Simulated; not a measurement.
# Br3Sc (ScBr3): the cost of one run

The runs use an electronic-structure code, Gaussian basis; the settings change from run to run.

**1. The geometry**

The geometry comes from an earlier relaxation with PBE0-D4/def2-SVP; it is a stationary point.

4 atoms, charge 0, spin multiplicity 1.

Atoms are counted from 1 here; the program's logs count them from 0.

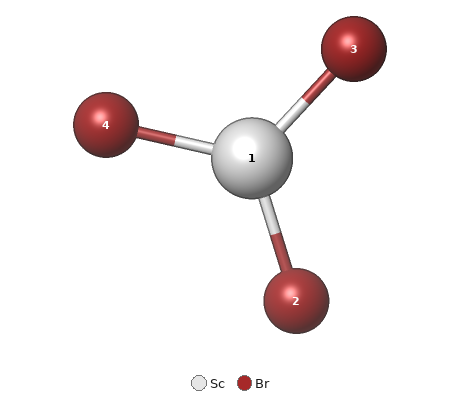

The structure; scandium white, bromine red; atoms are numbered from 1 in the order of the file.

**2. BHLYP/x2c-TZVPPall**

This run has atoms shaken by 0.15 Å, D3(BJ) with three-body dispersion.

in.yaml reads:

```yaml
crystal:
  periodic: [false, false, false]
  atoms:
    - {symbol: Sc, position_ang: [-0.006732, -0.063895, -0.144373]}
    - {symbol: Br, position_ang: [2.522137, -0.129063, -0.196338]}
    - {symbol: Br, position_ang: [-1.064388, 2.273136, -0.125531]}
    - {symbol: Br, position_ang: [-1.213438, -1.905556, -0.053507]}
basis:
  gaussian: {orbitals: x2c-TZVPPall}
hamiltonian: {xc: {name: BHLYP}, dispersion: d3bjatm}
scf: {omitted_lower_state_checks: [starts]}
```

Started as:

```sh
dft run in.yaml --threads 4 --pin off --events-out ev --progress --plain --max-ram 3916MiB
```

Q: Estimate wall time and peak memory on 4 threads of AMD EPYC 7R43, shared host.

About 8 s, with a peak of 0.83 GiB.
